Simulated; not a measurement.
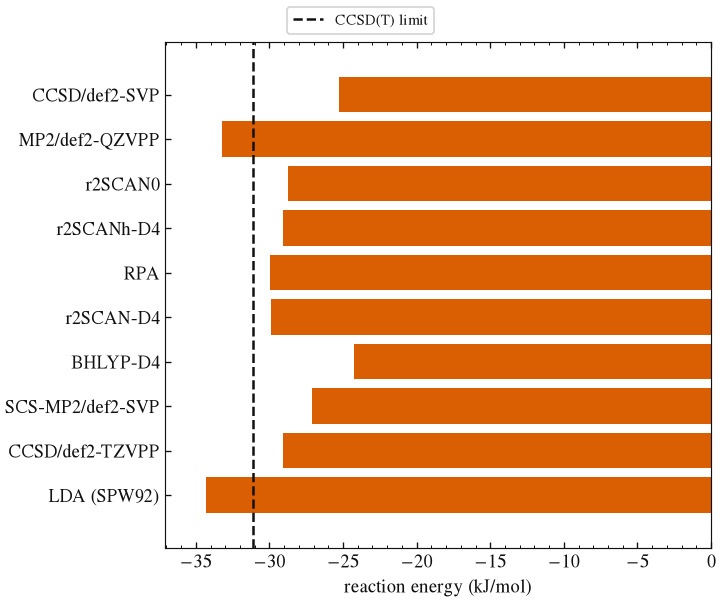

Electronic reaction energy of GeHF ([F][GeH]) [singlet] + C₂H₈O₂Si (CO[SiH2]OC) → CH₄GeO (C[O][GeH]) [singlet] + CH₅FOSi (CO[SiH2]F) (SMILES in brackets) at several levels (functionals in def2-TZVPP unless a basis is named), isolated molecules at PBE0-D4 triple-zeta geometries, minima by their frequencies, no zero-point or thermal terms. The line is frozen-core CCSD(T) at the basis limit (MP2 extrapolated from triple and quadruple zeta, plus CCSD(T) less MP2 in a smaller set). RPA holds a correlation term that converges slowly with the basis, so part of the distance to the limit is basis error. No dispersion term is added to r2SCAN0. The distance of CCSD/def2-SVP, MP2/def2-QZVPP, SCS-MP2/def2-SVP and CCSD/def2-TZVPP to the limit includes basis error.

**What range do the values span, the line included?**

From −34.3 kJ/mol (LDA (SPW92)) to −24.3 kJ/mol (BHLYP-D4).

**Give the values.**

| level | kJ/mol | less CCSD(T) limit |
| --- | --- | --- |
| CCSD/def2-SVP | −25.3 | 5.9 |
| MP2/def2-QZVPP | −33.2 | −2.1 |
| r2SCAN0 | −28.7 | 2.4 |
| r2SCANh-D4 | −29.1 | 2.1 |
| RPA | −30.0 | 1.2 |
| r2SCAN-D4 | −29.9 | 1.2 |
| BHLYP-D4 | −24.3 | 6.8 |
| SCS-MP2/def2-SVP | −27.1 | 4.0 |
| CCSD/def2-TZVPP | −29.1 | 2.0 |
| LDA (SPW92) | −34.3 | −3.2 |
| CCSD(T) limit | −31.1 | 0.0 |

Note: no scalar relativity up to krypton; outer-core shells are correlated without core-valence functions, which makes the correlated values less sure; one conformer of each flexible molecule.
